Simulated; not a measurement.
# Re2Ru: what a guessed cell relaxes into

The task: take a trial cell of Re2Ru to zero force and stress.

Program: an electronic-structure code. Level of theory: DFT PBE, scalar-relativistic, plane waves, PAW. These are calculated values, not measurements.

1 further run of the same task is left out (it didn't finish).

## Step 1: The structure to begin with

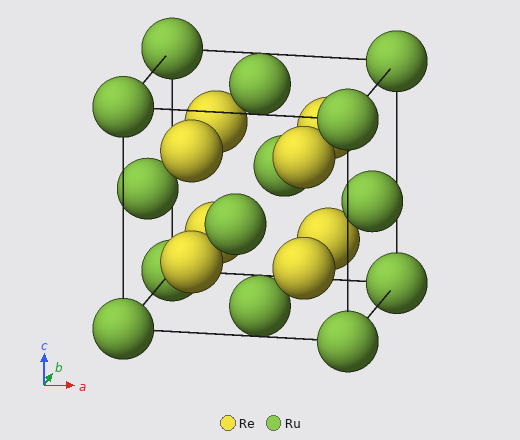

The starting structure, seen slightly off an axis (rhenium yellow, ruthenium green). Atoms on the faces are drawn again on the opposite ones. The cell drawn here is the conventional one.

Coordinates:

```xyz
3
Lattice="0.0000 2.9298 2.9298 2.9298 0.0000 2.9298 2.9298 2.9298 0.0000" Properties=species:S:1:pos:R:3 pbc="T T T"
Re    1.4649    1.4649    1.4649
Re    4.3947    4.3947    4.3947
Ru    0.0000    0.0000    0.0000
```

Recipe of the guess: species swapped into a database cell of Li2Se (Fm-3m, No. 225), with Re on the Li sites and Ru on the Se sites. The dimensions are guesses.

## Step 2: The guess as it stands, on a coarse mesh

Input file input.yaml:

```yaml
crystal:
  lattice:
    - [0.0, 2.92980829, 2.92980829]
    - [2.92980829, 0.0, 2.92980829]
    - [2.92980829, 2.92980829, 0.0]
  atoms:
    - { symbol: Re, position: [0.25, 0.25, 0.25] }
    - { symbol: Re, position: [0.75, 0.75, 0.75] }
    - { symbol: Ru, position: [0.0, 0.0, 0.0] }
basis:
  ecutwfc: 420
kpoints:
  mp_grid: { grid: [6, 6, 6] }
hamiltonian:
  xc: pbe
scf:
  occupations: { method: gaussian, width: 0.1 }
  lower_state_search: "off"
output:
  forces: true
  stress: true
  eigenvalues: true
```

Run with:

```sh
> dft run input.yaml --threads 1 --pin off --max-ram 2048MiB --backend cpu --events-out ev --progress --plain --runs-dir out
```

The log of the run:

```text
[... 32 lines left out ...]
SCF 1 converged in 7 iterations: F = -27612.161742 eV  dr2 = 6.74e-9
SCF converged after 7 iterations
Free energy (F): -27612.161742 eV
Harris-Foulkes:  -27612.161742 eV  (|F-HF|=1.09e-10)
Internal energy: -27612.144178 eV  (E = F + TS)
E sigma→0 (E₀):  -27612.152960 eV
Entropy (-TS):   -0.017564 eV (-5.855 meV/atom)
Fermi energy:    20.132197 eV
--- Per-component energies (eV) ---
  E_band       = -379.895660
  E_kinetic    = 1591.941143
  E_local      = -3630.749157  (includes V_loc(G=0)·N_el)
  E_nonlocal   = 442.915397
  E_hartree    = 1284.359128
  E_xc         = -995.761488
  E_vxc        = -843.881279  (∫ρ·V_xc dr)
  E_paw        = -20779.113680  (= ΣΔE_a)
  E_vpaw       = -508.842875  (= ΣTr[D̂ρ^β])
  E_aug_tail   = -0.000303  (compensation charges beyond the density's cutoff)
  E_ewald      = -5525.735218
  E_smearing   = -0.017564  (= −TS)
  E_closure    = -0.000000  (closes the sum)
  Σ components = -27612.161742   (vs F -27612.161742, Δ=0.00e0)
--- Forces (eV/Å), atoms counted from 1 ---
  atom   1  Re    -0.00000000    -0.00000000    -0.00000000
  atom   2  Re    -0.00000000    -0.00000000    -0.00000000
  atom   3  Ru    -0.00000000     0.00000000    -0.00000000
  max |Σ_I F_I| component: 2.26e-17 eV/Å
--- Stress (GPa, compression-positive) ---
        7.095094       0.000000       0.000000
        0.000000       7.095094      -0.000000
       -0.000000      -0.000000       7.095094
  P = ⅓ Tr σ = 7.0951 GPa (70.951 kbar)
--- Band table (eV; the first three rows and the last of 16) ---
  k-point 0: bands = ["-59.9502", "-59.8969", "-53.3166", "-23.4420", "-23.4420", "-23.4420", "-21.9659", "-21.9659", "-21.9659", "-21.5822", "-21.5822", "-21.5822", "11.5861", "14.3849", "14.3849", "16.5138", "16.5138", "16.5138", "16.6606", "16.6606", "16.6606", "20.8443", "20.8443", "22.3215", "22.3215", "22.3215", "23.3909", "23.3909"]
  k-point 1: bands = ["-59.9463", "-59.9002", "-53.3176", "-23.4546", "-23.4546", "-23.4461", "-21.9371", "-21.9371", "-21.9064", "-21.6408", "-21.5982", "-21.5982", "12.0893", "14.6309", "14.6309", "15.8247", "16.1806", "16.1806", "17.1466", "17.1466", "17.2565", "20.7037", "20.7037", "21.3223", "21.7247", "21.7247", "23.1773", "23.1773"]
  k-point 2: bands = ["-59.9360", "-59.9095", "-53.3195", "-23.4787", "-23.4787", "-23.4440", "-21.8712", "-21.8712", "-21.7969", "-21.7578", "-21.6393", "-21.6393", "13.3907", "15.2704", "15.2704", "15.6401", "15.8874", "15.8874", "16.7985", "17.8064", "17.8064", "19.8893", "19.8893", "20.0691", "21.1649", "21.1649", "22.5342", "22.5342"]
  k-point 15: bands = ["-59.9264", "-59.9179", "-53.3218", "-23.5551", "-23.5019", "-23.4020", "-22.0165", "-21.7847", "-21.7454", "-21.6870", "-21.6465", "-21.6292", "14.2352", "14.5935", "14.7238", "15.9438", "16.2223", "16.7065", "17.4088", "17.4852", "18.6527", "19.4997", "19.9790", "20.7709", "21.2426", "21.6141", "22.1653", "22.4149"]
```

Run time: 1.4 s. Hardware: 1 thread of Arm Neoverse V1, shared host; peak memory 0.31 GiB.

The probe gives pressure 7.1 GPa, largest force 0.00 eV/Å, gap on this mesh none (metal). A cheap, loose relaxation comes first.

## Step 3: A loose first relaxation

Changes to input.yaml since step 2:

```diff
@@ -22 +22,6 @@
   eigenvalues: true
+relax:
+  adjacent_minimum: "off"
+  f_tol: 0.04
+  max_steps: 70
+  cell: { stress_tol: 0.4 }
```

Run with:

```sh
> dft run input.yaml --threads 1 --pin off --max-ram 2048MiB --backend cpu --events-out ev --progress --plain --runs-dir out
```

The log of the run:

```text
Warning: RAYON_NUM_THREADS=1 ignored (pool sized by the plan → 1); use --threads N
Engine: dft, aarch64-unknown-linux-gnu
Pseudopotentials: kind: paw
Pseudopotential: Re, paw, valence charge 15, recommended cutoff 420 eV (normal), Re.paw
Pseudopotential: Ru, paw, valence charge 16, recommended cutoff 420 eV (normal), Ru.paw
Functional definition: PBE
  parameter kappa = 0.804
  parameter beta = 0.06672455060314922
  exchange = pbe_x(kappa = kappa, mu = beta*pi^2/3)
  correlation = pbe_c(beta = beta)
Crystal: 3 atoms, lattice volume = 50.298 Å³
Basis set: ecut = 420 eV, 941 PW (Γ), exchange–correlation on 60×60×60 points (8 copies of the dense FFT grid, shifted against one another)
Bands: 28, of which v1, the nominal top of the filled ones, is band 23 counted from 1 (22 counted from 0)
Symmetry: 48 space group operations
Space group: Fm-3m (ITA 225), of the structure as read, at distance tolerance 3.7e-5 Å
k-points: 16 of 216
Non-local potential: Re, projectors of the file, l = 0: 3, l = 1: 2, l = 2: 2, l = 3: 1
Non-local potential: Ru, projectors of the file, l = 0: 3, l = 1: 2, l = 2: 2, l = 3: 1
PAW form: soft (Blöchl's): semilocal exchange-correlation on the pseudo side does not see the compensation charge
PAW one-centre angular grid: Re, 590 points (default); XC on 64 Gauss nodes
PAW one-centre angular grid: Ru, 590 points (default); XC on 64 Gauss nodes
Initial density: superposition of atomic densities (neutral atoms: chi_scale 0, normalization atom), corrected by the library's trained network
Initial wavefunctions: pseudopotential atomic-orbital guess
Functional: x = pbe(κ = 0.804, μ = 0.2195149727645171), c = pbe(β = 0.06672455060314922)
SCF iter   1: F=—  HF=-27612.162940 eV  |F-HF|=—  |Δ(HF+E_count)|=         —  Δρ=5.57e-3  dr2=1.09e-2  ethr=1.77e-3  ⟨swp⟩=5.5  Hψ=1667  notcnv=0
preconditioner: auto → Kerker (q_TF=auto, 2.688 Å⁻¹)  [metal: Δε(μ)=0.070 eV  Ē_g=4.851 eV  σ=0.100 eV  W_gap=0.36  n_scr=14 (ndim 8)  ℏωp=24.6 eV  f_vac=0.003  D(μ)=3.39/eV (n_scr^D=26)]
SCF iter   2: F=—  HF=-27612.162525 eV  |F-HF|=—  |Δ(HF+E_count)|=   4.15e-4  Δρ=3.34e-3  dr2=4.47e-3  ethr=2.36e-5  ⟨swp⟩=1.8  Hψ=777  notcnv=0
SCF iter   3: F=—  HF=-27612.161772 eV  |F-HF|=—  |Δ(HF+E_count)|=   7.53e-4  Δρ=6.08e-4  dr2=3.31e-4  ethr=9.72e-6  ⟨swp⟩=2.1  Hψ=536  notcnv=0
SCF iter   4: F=—  HF=-27612.161720 eV  |F-HF|=—  |Δ(HF+E_count)|=   5.21e-5  Δρ=2.57e-4  dr2=4.82e-5  ethr=7.20e-7  ⟨swp⟩=2.1  Hψ=571  notcnv=0
SCF iter   5: F=—  HF=-27612.161740 eV  |F-HF|=—  |Δ(HF+E_count)|=   1.99e-5  Δρ=8.05e-5  dr2=3.82e-6  ethr=1.05e-7  ⟨swp⟩=2.0  Hψ=596  notcnv=0
SCF iter   6: F=—  HF=-27612.161742 eV  |F-HF|=—  |Δ(HF+E_count)|=   2.52e-6  Δρ=1.81e-5  dr2=1.17e-7  ethr=8.30e-9  ⟨swp⟩=2.1  Hψ=672  notcnv=0
SCF iter   7: F=-27612.161742 eV  HF=-27612.161742 eV  |F-HF|=1.09e-10  |Δ(HF+E_count)|=   1.60e-7  Δρ=3.38e-6  dr2=6.74e-9  ethr=2.17e-10  ⟨swp⟩=5.6  Hψ=1600  notcnv=0
SCF 1 converged in 7 iterations: F = -27612.161742 eV  dr2 = 6.74e-9
relax step   1: F+E_penalty+E_count = -27612.16174249 eV  Δ(F+E_penalty+E_count) = +0.000e0 eV  max|allowed force component| = 8.481e-18 eV/Å  Δτ_max = 0.0000 Å  P = +7.095 GPa  Ω = 50.298 Å³  (7 SCF iters, dr2 threshold 1.00e-7 eV, accepted)
Crystal: 3 atoms, lattice volume = 53.445 Å³
Basis set: ecut = 420 eV, 1037 PW (Γ), exchange–correlation on 60×60×60 points (8 copies of the dense FFT grid, shifted against one another)
Initial density: handed on by an earlier stage of this run
Initial wavefunctions: those handed on with the density
iter 1 solved again at ethr=2.56e-4 eV; its pass at ethr=3.10e-3 eV (dr2=1.18e-1 eV) is discarded
SCF iter   1: F=—  HF=-27612.145566 eV  |F-HF|=—  |Δ(HF+E_count)|=         —  Δρ=1.11e-2  dr2=1.18e-1  ethr=2.56e-4  ⟨swp⟩=1.0  Hψ=2032  notcnv=0
preconditioner: auto → Kerker (q_TF=auto, 2.661 Å⁻¹)  [metal: Δε(μ)=0.059 eV  Ē_g=4.512 eV  σ=0.100 eV  W_gap=0.31  n_scr=14 (ndim 8)  ℏωp=23.8 eV  f_vac=0.009  D(μ)=3.06/eV (n_scr^D=26)]
SCF iter   2: F=—  HF=-27612.137156 eV  |F-HF|=—  |Δ(HF+E_count)|=   8.41e-3  Δρ=5.15e-3  dr2=2.61e-2  ethr=2.56e-4  ⟨swp⟩=1.0  Hψ=448  notcnv=0
SCF iter   3: F=—  HF=-27612.134822 eV  |F-HF|=—  |Δ(HF+E_count)|=   2.33e-3  Δρ=8.38e-4  dr2=4.33e-4  ethr=5.67e-5  ⟨swp⟩=1.6  Hψ=458  notcnv=0
SCF iter   4: F=—  HF=-27612.134807 eV  |F-HF|=—  |Δ(HF+E_count)|=   1.46e-5  Δρ=2.14e-4  dr2=4.06e-5  ethr=9.40e-7  ⟨swp⟩=2.0  Hψ=712  notcnv=0
SCF iter   5: F=—  HF=-27612.134813 eV  |F-HF|=—  |Δ(HF+E_count)|=   5.17e-6  Δρ=1.10e-4  dr2=9.43e-6  ethr=8.83e-8  ⟨swp⟩=2.1  Hψ=562  notcnv=0
SCF iter   6: F=—  HF=-27612.134814 eV  |F-HF|=—  |Δ(HF+E_count)|=   9.35e-7  Δρ=3.31e-5  dr2=6.28e-7  ethr=2.05e-8  ⟨swp⟩=2.0  Hψ=581  notcnv=0
SCF iter   7: F=-27612.134814 eV  HF=-27612.134814 eV  |F-HF|=2.90e-9  |Δ(HF+E_count)|=   1.37e-7  Δρ=6.08e-6  dr2=2.07e-8  ethr=6.52e-10  ⟨swp⟩=4.4  Hψ=1445  notcnv=0
SCF 2 converged in 7 iterations: F = -27612.134814 eV  dr2 = 2.07e-8
relax step   2: F+E_penalty+E_count = -27612.13481364 eV  Δ(F+E_penalty+E_count) = +2.693e-2 eV  max|allowed force component| = 4.934e-17 eV/Å  Δτ_max = 0.0000 Å  P = -8.718 GPa  Ω = 53.445 Å³  energy of the carried Pulay correction = -2.297e-3 eV  (7 SCF iters, dr2 threshold 3.00e-7 eV, rejected (line search))
Crystal: 3 atoms, lattice volume = 51.663 Å³
Basis set: ecut = 420 eV, 965 PW (Γ), exchange–correlation on 60×60×60 points (8 copies of the dense FFT grid, shifted against one another)
iter 1 solved again at ethr=7.37e-5 eV; its pass at ethr=3.10e-3 eV (dr2=3.39e-2 eV) is discarded
SCF iter   1: F=—  HF=-27612.191421 eV  |F-HF|=—  |Δ(HF+E_count)|=         —  Δρ=5.89e-3  dr2=3.15e-2  ethr=7.37e-5  ⟨swp⟩=1.0  Hψ=2041  notcnv=0
preconditioner: auto → Kerker (q_TF=auto, 2.676 Å⁻¹)  [metal: Δε(μ)=0.046 eV  Ē_g=4.686 eV  σ=0.100 eV  W_gap=0.24  n_scr=14 (ndim 8)  ℏωp=24.2 eV  f_vac=0.005  D(μ)=3.60/eV (n_scr^D=50)]
SCF iter   2: F=—  HF=-27612.189046 eV  |F-HF|=—  |Δ(HF+E_count)|=   2.37e-3  Δρ=2.79e-3  dr2=7.14e-3  ethr=6.85e-5  ⟨swp⟩=1.0  Hψ=448  notcnv=0
SCF iter   3: F=—  HF=-27612.188393 eV  |F-HF|=—  |Δ(HF+E_count)|=   6.53e-4  Δρ=4.31e-4  dr2=9.12e-5  ethr=1.55e-5  ⟨swp⟩=1.7  Hψ=460  notcnv=0
SCF iter   4: F=—  HF=-27612.188392 eV  |F-HF|=—  |Δ(HF+E_count)|=   1.42e-6  Δρ=9.88e-5  dr2=7.86e-6  ethr=1.98e-7  ⟨swp⟩=2.2  Hψ=747  notcnv=0
SCF iter   5: F=—  HF=-27612.188390 eV  |F-HF|=—  |Δ(HF+E_count)|=   1.72e-6  Δρ=4.08e-5  dr2=1.26e-6  ethr=1.71e-8  ⟨swp⟩=2.1  Hψ=580  notcnv=0
SCF iter   6: F=—  HF=-27612.188392 eV  |F-HF|=—  |Δ(HF+E_count)|=   2.52e-6  Δρ=1.59e-5  dr2=2.04e-7  ethr=2.74e-9  ⟨swp⟩=2.0  Hψ=608  notcnv=0
SCF iter   7: F=-27612.188392 eV  HF=-27612.188392 eV  |F-HF|=1.18e-9  |Δ(HF+E_count)|=   2.05e-8  Δρ=1.97e-6  dr2=1.56e-9  ethr=4.17e-12  ⟨swp⟩=4.0  Hψ=1957  notcnv=0
SCF 3 converged in 7 iterations: F = -27612.188392 eV  dr2 = 1.56e-9
relax step   3: F+E_penalty+E_count = -27612.18839234 eV  Δ(F+E_penalty+E_count) = -2.665e-2 eV  max|allowed force component| = 6.168e-17 eV/Å  Δτ_max = 0.0000 Å  P = -0.420 GPa  Ω = 51.663 Å³  energy of the carried Pulay correction = -1.014e-3 eV  (7 SCF iters, accepted)
Crystal: 3 atoms, lattice volume = 51.585 Å³
iter 1 solved again at ethr=1.36e-7 eV; its pass at ethr=3.10e-3 eV (dr2=6.26e-5 eV) is discarded
SCF iter   1: F=—  HF=-27612.188564 eV  |F-HF|=—  |Δ(HF+E_count)|=         —  Δρ=2.64e-4  dr2=6.34e-5  ethr=1.36e-7  ⟨swp⟩=2.1  Hψ=1948  notcnv=0
preconditioner: auto → Kerker (q_TF=auto, 2.677 Å⁻¹)  [metal: Δε(μ)=0.062 eV  Ē_g=4.699 eV  σ=0.100 eV  W_gap=0.32  n_scr=14 (ndim 8)  ℏωp=24.2 eV  f_vac=0.005  D(μ)=3.38/eV (n_scr^D=26)]
SCF iter   2: F=—  HF=-27612.188558 eV  |F-HF|=—  |Δ(HF+E_count)|=   5.93e-6  Δρ=1.25e-4  dr2=1.45e-5  ethr=1.36e-7  ⟨swp⟩=1.0  Hψ=448  notcnv=0
iter 3 did not close the SCF: its close was put off for the readings that it lacked (scf_convergence_deferred on its scf_iter line)
SCF iter   3: F=-27612.188557 eV  HF=-27612.188557 eV  |F-HF|=4.34e-8  |Δ(HF+E_count)|=   1.31e-6  Δρ=1.93e-5  dr2=1.79e-7  ethr=3.16e-8  ⟨swp⟩=1.6  Hψ=460  notcnv=0
iter 4 did not close the SCF: its close was put off for the readings that it lacked (scf_convergence_deferred on its scf_iter line)
SCF iter   4: F=-27612.188557 eV  HF=-27612.188557 eV  |F-HF|=1.61e-9  |Δ(HF+E_count)|=   8.77e-9  Δρ=4.68e-6  dr2=1.78e-8  ethr=3.90e-10  ⟨swp⟩=2.3  Hψ=764  notcnv=0
iter 5 did not close the SCF: its close was put off for the readings that it lacked (scf_convergence_deferred on its scf_iter line)
SCF iter   5: F=-27612.188557 eV  HF=-27612.188557 eV  |F-HF|=2.73e-10  |Δ(HF+E_count)|=   3.14e-9  Δρ=1.51e-6  dr2=1.90e-9  ethr=3.86e-11  ⟨swp⟩=2.0  Hψ=591  notcnv=0
SCF iter   6: F=-27612.188557 eV  HF=-27612.188557 eV  |F-HF|=7.28e-12  |Δ(HF+E_count)|=  3.31e-10  Δρ=4.14e-7  dr2=1.09e-10  ethr=4.13e-12  ⟨swp⟩=1.9  Hψ=1146  notcnv=0
SCF 4 converged in 6 iterations: F = -27612.188557 eV  dr2 = 1.09e-10
relax step   4: F+E_penalty+E_count = -27612.18855680 eV  Δ(F+E_penalty+E_count) = -1.645e-4 eV  max|allowed force component| = 3.547e-17 eV/Å  Δτ_max = 0.0000 Å  P = -0.018 GPa  Ω = 51.585 Å³  energy of the carried Pulay correction = -9.563e-4 eV  (6 SCF iters, dr2 threshold 3.00e-7 eV, accepted)
Initial wavefunctions: pseudopotential atomic-orbital guess (no wavefunctions were taken with the density)
iter 1 solved again at ethr=5.16e-8 eV; its pass at ethr=3.10e-3 eV (dr2=2.38e-5 eV) is discarded
SCF iter   1: F=—  HF=-27612.189451 eV  |F-HF|=—  |Δ(HF+E_count)|=         —  Δρ=9.24e-5  dr2=6.16e-7  ethr=5.16e-8  ⟨swp⟩=3.8  Hψ=3026  notcnv=0
preconditioner: auto → Kerker (q_TF=auto, 2.677 Å⁻¹)  [metal: Δε(μ)=0.063 eV  Ē_g=4.699 eV  σ=0.100 eV  W_gap=0.33  n_scr=14 (ndim 8)  ℏωp=24.2 eV  f_vac=0.005  D(μ)=3.37/eV (n_scr^D=26)]
SCF iter   2: F=—  HF=-27612.189451 eV  |F-HF|=—  |Δ(HF+E_count)|=   4.28e-8  Δρ=4.80e-5  dr2=1.58e-7  ethr=1.34e-9  ⟨swp⟩=2.3  Hψ=725  notcnv=0
iter 3 did not close the SCF: its close was put off for the readings that it lacked (scf_convergence_deferred on its scf_iter line)
SCF iter   3: F=-27612.189452 eV  HF=-27612.189452 eV  |F-HF|=5.89e-10  |Δ(HF+E_count)|=   5.43e-7  Δρ=2.45e-6  dr2=7.74e-10  ethr=3.44e-10  ⟨swp⟩=2.5  Hψ=765  notcnv=0
iter 4 did not close the SCF: its close was put off for the readings that it lacked (scf_convergence_deferred on its scf_iter line)
SCF iter   4: F=-27612.189452 eV  HF=-27612.189452 eV  |F-HF|=2.18e-11  |Δ(HF+E_count)|=  7.09e-10  Δρ=5.05e-7  dr2=7.21e-11  ethr=1.68e-12  ⟨swp⟩=2.5  Hψ=660  notcnv=0
iter 5 did not close the SCF: its close was put off for the readings that it lacked (scf_convergence_deferred on its scf_iter line)
SCF iter   5: F=-27612.189452 eV  HF=-27612.189452 eV  |F-HF|=0.00e0  |Δ(HF+E_count)|=  1.09e-11  Δρ=7.72e-8  dr2=3.39e-12  ethr=1.00e-12  ⟨swp⟩=1.0  Hψ=448  notcnv=0
iter 6 did not close the SCF: its close was put off for the readings that it lacked (scf_convergence_deferred on its scf_iter line)
SCF iter   6: F=-27612.189452 eV  HF=-27612.189452 eV  |F-HF|=0.00e0  |Δ(HF+E_count)|=    0.00e0  Δρ=1.30e-8  dr2=8.95e-14  ethr=1.00e-12  ⟨swp⟩=1.0  Hψ=448  notcnv=0
SCF iter   7: F=-27612.189452 eV  HF=-27612.189452 eV  |F-HF|=0.00e0  |Δ(HF+E_count)|=  7.28e-12  Δρ=5.31e-9  dr2=2.59e-14  ethr=1.00e-12  ⟨swp⟩=1.4  Hψ=968  notcnv=0
SCF 5 converged in 7 iterations: F = -27612.189452 eV  dr2 = 2.59e-14
relax step   5: F+E_penalty+E_count = -27612.18945154 eV  Δ(F+E_penalty+E_count) = -8.947e-4 eV  max|allowed force component| = 4.163e-17 eV/Å  Δτ_max = 0.0000 Å  P = -0.025 GPa  Ω = 51.585 Å³  stress off target by 2.52e-2 GPa  SCF on the basis re-selected at this cell (its energy is not comparable with the rows above)  (7 SCF iters)
basis re-selected at this cell: Δ(F+E_penalty+E_count) = -8.947e-4 eV, ΔP = -0.007 GPa vs the last step (what re-selecting the basis moved, of the pressure what is left beyond the Pulay correction that the steps carried, after the strain that the cell walked since its last selection, with what the two solves' SCF thresholds leave and, on support functions, any second-order correction that the steps lacked; it is no measure of the basis error at this ecutwfc). This SCF's stress stands 2.52e-2 GPa from its target on what of the cell is left free (relax.cell.stress_tol is 4.00e-1 GPa) and its largest allowed force component is 4.16e-17 eV/Å (relax.f_tol is 4.00e-2 eV/Å): within both
SCF converged after 7 iterations
Free energy (F): -27612.189452 eV
Harris-Foulkes:  -27612.189452 eV  (|F-HF|=0.00e0)
Internal energy: -27612.172578 eV  (E = F + TS)
E sigma→0 (E₀):  -27612.181015 eV
Entropy (-TS):   -0.016874 eV (-5.625 meV/atom)
Fermi energy:    19.520992 eV
--- Per-component energies (eV) ---
  E_band       = -405.897982
  E_kinetic    = 1588.145277
  E_local      = -3694.644509  (includes V_loc(G=0)·N_el)
  E_nonlocal   = 442.845514
  E_hartree    = 1304.169123
  E_xc         = -994.427284
  E_vxc        = -842.118038  (∫ρ·V_xc dr)
  E_paw        = -20778.865742  (= ΣΔE_a)
  E_vpaw       = -508.464150  (= ΣTr[D̂ρ^β])
  E_aug_tail   = -0.000318  (compensation charges beyond the density's cutoff)
  E_ewald      = -5479.394639
  E_smearing   = -0.016874  (= −TS)
  E_closure    = 0.000000  (closes the sum)
  Σ components = -27612.189452   (vs F -27612.189452, Δ=0.00e0)
--- Forces (eV/Å), atoms counted from 1 ---
  atom   1  Re    -0.00000000    -0.00000000     0.00000000
  atom   2  Re     0.00000000     0.00000000     0.00000000
  atom   3  Ru    -0.00000000     0.00000000    -0.00000000
  max |Σ_I F_I| component: 3.35e-17 eV/Å
--- Stress (GPa, compression-positive) ---
       -0.025161       0.000000       0.000000
        0.000000      -0.025161       0.000000
        0.000000       0.000000      -0.025161
  P = ⅓ Tr σ = -0.0252 GPa (-0.252 kbar)
--- Band table (eV; the first three rows and the last of 16) ---
  k-point 0: bands = ["-60.5801", "-60.5332", "-53.8951", "-23.9968", "-23.9968", "-23.9968", "-22.5707", "-22.5707", "-22.5707", "-22.2226", "-22.2226", "-22.2226", "11.1180", "13.9653", "13.9653", "15.9905", "15.9905", "15.9905", "16.1511", "16.1511", "16.1511", "20.1934", "20.1934", "21.6214", "21.6214", "21.6214", "22.6431", "22.6431"]
  k-point 1: bands = ["-60.5767", "-60.5362", "-53.8959", "-24.0078", "-24.0078", "-23.9999", "-22.5447", "-22.5447", "-22.5175", "-22.2755", "-22.2373", "-22.2373", "11.6080", "14.2029", "14.2029", "15.3390", "15.6779", "15.6779", "16.6127", "16.6127", "16.7078", "20.0606", "20.0606", "20.6644", "21.0504", "21.0504", "22.4400", "22.4400"]
  k-point 2: bands = ["-60.5677", "-60.5444", "-53.8975", "-24.0292", "-24.0292", "-23.9977", "-22.4846", "-22.4846", "-22.4196", "-22.3809", "-22.2756", "-22.2756", "12.8819", "14.8201", "14.8201", "15.1571", "15.3985", "15.3985", "16.2542", "17.2489", "17.2489", "19.2859", "19.2859", "19.4486", "20.5061", "20.5061", "21.8284", "21.8284"]
  k-point 15: bands = ["-60.5593", "-60.5517", "-53.8993", "-24.0967", "-24.0494", "-23.9607", "-22.6172", "-22.4112", "-22.3740", "-22.3177", "-22.2795", "-22.2640", "13.7800", "14.1152", "14.2897", "15.4592", "15.6978", "16.1686", "16.8705", "16.9683", "18.0730", "18.8914", "19.3534", "20.1350", "20.5902", "20.9666", "21.4761", "21.7336"]
--- Relaxed structure (4 steps of the walk, 3 accepted, 1 SCFs on fresh bases) ---
  F+E_penalty+E_count = -27612.18945154 eV   max|allowed force component| = 4.163e-17 eV/Å   (the final SCF, on the basis selected at the relaxed cell)
  cell:  # Å, volume = 51.5846 Å³
    - [-8.279979553455333e-34, 2.9545863941451, 2.9545863941451]
    - [2.9545863941451, -1.2005970352510234e-33, 2.9545863941451]
    - [2.9545863941451, 2.9545863941451, -4.8406034312508105e-34]
  atoms:
    - { symbol: Re, position: [0.25, 0.25, 0.25] }
    - { symbol: Re, position: [0.75, 0.75, 0.75] }
    - { symbol: Ru, position: [-7.739066067878346e-35, 6.303237496943865e-35, 1.2555832257406683e-34] }
```

Wall time 7.2 s (1 thread of Arm Neoverse V1, shared host); peak memory 0.32 GiB.

The steps of the relaxation:

| step | E - E(step 1) (eV/cell) | largest force component (eV/Å) | pressure (GPa) | volume (Å³) |
| --- | --- | --- | --- | --- |
| 1 | 0.0000 | 0.0000 | 7.10 | 50.30 |
| 2 | 0.0269 | 0.0000 | -8.72 | 53.45 |
| 3 | -0.0266 | 0.0000 | -0.42 | 51.66 |
| 4 | -0.0268 | 0.0000 | -0.02 | 51.58 |
| 5 | -0.0277 | 0.0000 | -0.03 | 51.58 |

Step 1 is the start. Step 5 repeats the geometry before it on a plane-wave basis chosen anew for that cell, so its energy need not be comparable with the rows above. Step 2 was tried and not accepted.

Lengths and angles in the start's conventional setting:

|  | before | after | change |
| --- | --- | --- | --- |
| a (Å) | 5.860 | 5.909 | +0.8 % |
| b (Å) | 5.860 | 5.909 | +0.8 % |
| c (Å) | 5.860 | 5.909 | +0.8 % |
| volume (Å³/atom) | 16.77 | 17.19 | +2.6 % |
| shortest distance (Å) | 2.537 | 2.559 | +0.8 % |
| space group (0.01 Å) | Fm-3m | Fm-3m | same |

Forces and stress were held to the start's 48 operations: a distortion of lower symmetry was not tested.

(Part 1 of 2 ends here.)
